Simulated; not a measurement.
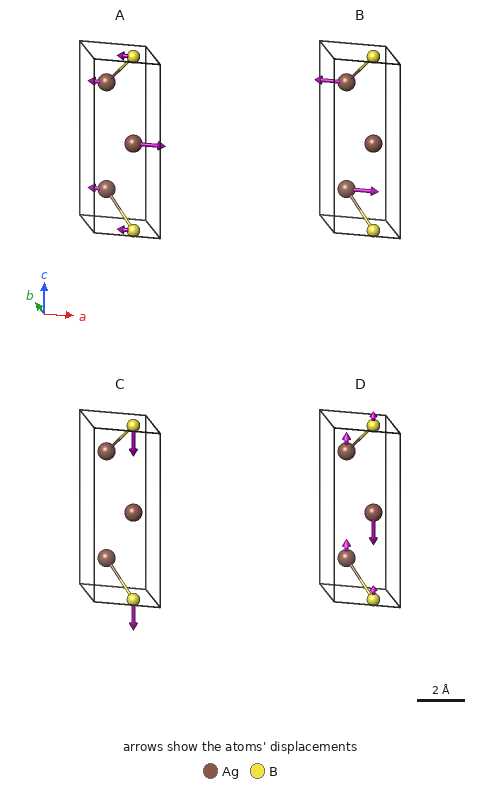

Four optical modes of crystalline Ag3B (a generated structure) at the zone centre, in no order (one member of each degenerate set). Displacements are drawn as purple arrows; their common scale and sign are arbitrary. A ball-and-stick model of the cell of the calculation, seen slightly off an axis.

Level of theory: DFT PBE, scalar-relativistic, plane waves, PAW. Settings: plane-wave cutoff 420 eV; k-point mesh 18 × 18 × 6; occupations fermi dirac; smearing width 0.15 eV; no spin polarisation.

The frequencies depend somewhat on the k-mesh and the smearing.

**Order them from the lowest to the highest frequency (imaginary ones first).**

A (60 cm⁻¹), B (83 cm⁻¹), D (132 cm⁻¹), C (435 cm⁻¹). A, E′: The Ag (1f) sublattice moves against the Ag (2h) and B sublattices, along a; the kinetic energy is shared as Ag 99 %, B 1 %. B, E″: The Ag (1f) and B atoms stay at rest; all motion is along a; atoms of one kind move against one another, with no net shift of their sublattice. D, A₂″: The Ag (1f) sublattice moves against the Ag (2h) and B sublattices, along c; the kinetic energy is shared as Ag 99 %, B 1 %. C, A₂″: The Ag (1f) and Ag (2h) atoms hardly move; the B sublattice moves as a whole against them, along c; the kinetic energy is shared as B 96 %, Ag 4 %. The crystal is metallic in this run.

The PBE phonon run behind this took 13 min of wall time on one thread of Intel Xeon 6975P-C (Granite Rapids), with a peak memory of 2.5 GiB. Launch command: `dft run input.yaml --threads 1 --pin off --max-ram 3072MiB --backend cpu --events-out ev --progress --plain --runs-dir out`. The host was shared with other jobs. The program was a development build.
